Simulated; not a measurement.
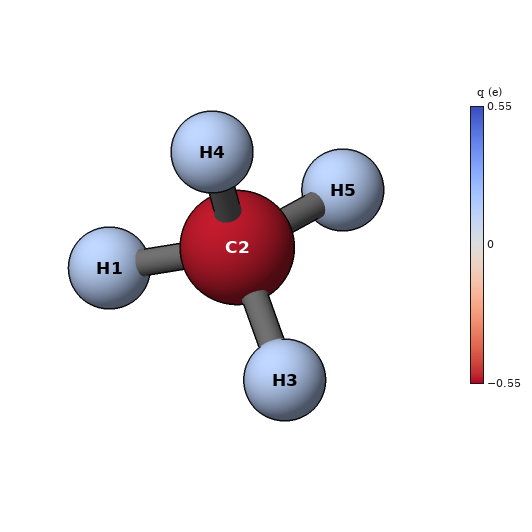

Atoms are coloured by their Mulliken charges. The computed structure is the end point of a PBE0-D4/def2-TZVP optimisation. Level of theory: RKS PBE0-D4/def2-TZVP.

Give the Mulliken charges atom by atom.

```csv
atom,value (e)
H1,0.13
C2,−0.53
H3,0.13
H4,0.13
H5,0.13
```

Mulliken values depend strongly on the basis set and can even reverse the polarity of a bond.

The PBE0-D4/def2-TZVP relaxation behind this (5 atoms in its input) needed 0.65 s of wall time on 4 threads of Arm Neoverse V2. The host was shared with other jobs. The program was a development build.
